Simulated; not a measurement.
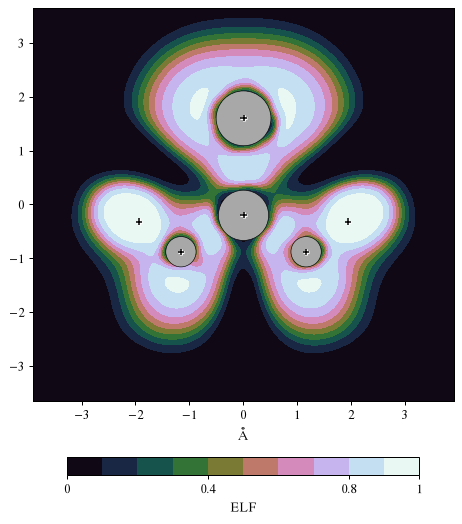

The ELF on a plane through atoms (crosses mark nuclei in the plane; grey discs cover the cores).

Computed with RKS PBE0-D4/def2-TZVPP.

Candidates:
A. CH$_{6}$AlBrO
B. BClH$_{2}$O$_{2}$···HBr

**Which system is this?**

Candidate B: BClH$_{2}$O$_{2}$···HBr on the plane of atoms B1, O3 and H7, which holds B, Cl, O and H. B–O (1.34 Å): the ELF peaks at about 0.90 between the atoms, as expected for a short, strongly polar bond. B–Cl (1.80 Å): the ELF peaks at about 0.90 between the atoms, as expected for a shared but strongly polarised pair.

Timing: of two timed runs behind this (PBE0-D4/def2-TZVPP), the shorter took 0.9 s of wall time and the longer 1.4 s, on 8 threads of Intel Xeon 6975P-C or Intel Xeon Platinum 8375C. Shared hosts; development build.
